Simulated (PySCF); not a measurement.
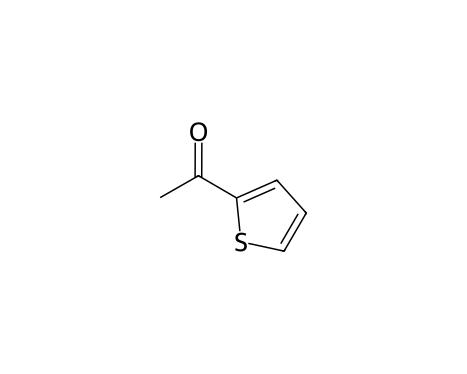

Structural formula above. The geometry was computed by an optimisation with PBE0-D3(BJ)/def2-SVP. No frequency run is at hand to confirm it as a minimum.

What does the molecule look like in three dimensions?

The molecule is C₆H₆OS. As SMILES it reads `CC(=O)c1cccs1`. Independent rings (smallest set): 1 of 5 members, 1 of them aromatic. Among its groups: ketone. Coordination: 1 C tetrahedral; 5 C trigonal planar; 1 S bent.

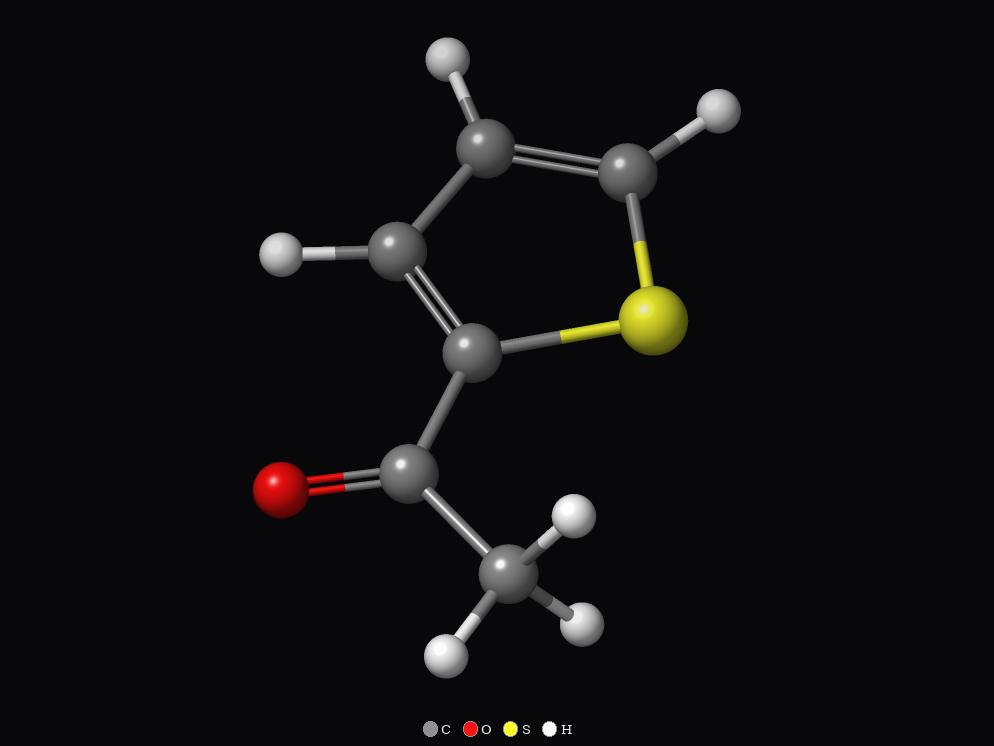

The PBE0-D3(BJ)/def2-SVP geometry optimisation behind this (14 atoms in its input) needed 76 s of wall time on one thread (processor not recorded).
